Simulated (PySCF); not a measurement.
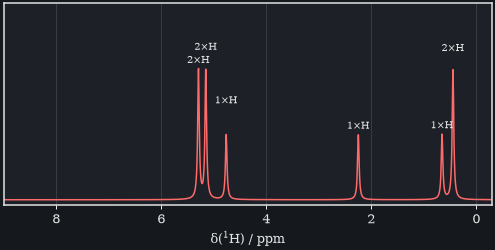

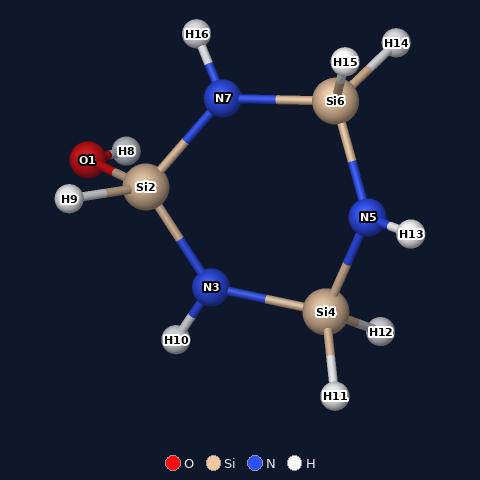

Spectrum and numbered structure of Si₃N₃H₉O, SMILES O[SiH]1N[SiH2]N[SiH2]N1. GIAO shifts, PBE0/pcSseg-1 (IEF-PCM tetrahydrofuran) in PySCF 2.14.0, at a PBE0-D3(BJ)/def2-SVP geometry (no frequency check), against TMS for ¹H computed at the same level. fully decoupled, line heights follow the number of nuclei, widths are arbitrary (no quadrupolar broadening); values of one conformer, averaged over nuclei that symmetry, rotation about single bonds, ring flips or inversion at nitrogen exchange, these motions taken as fast; other conformers aren't averaged in. Protons on N, O or S are those of the isolated molecule, without hydrogen bonds to neighbours or exchange.

Question: Assign the ¹H signals to the numbered atoms.

Answer:
| δ (ppm) | nuclei | atoms |
| --- | --- | --- |
| 5.29 | 2 | H12, H14 |
| 5.15 | 2 | H11, H15 |
| 4.76 | 1 | H9 |
| 2.25 | 1 | H8 |
| 0.65 | 1 | H13 |
| 0.45 | 2 | H10, H16 |

Timing: the PBE0/pcSseg-1 NMR shielding run behind this (16 atoms in its input) took 21 s of wall time on one thread (processor not recorded).
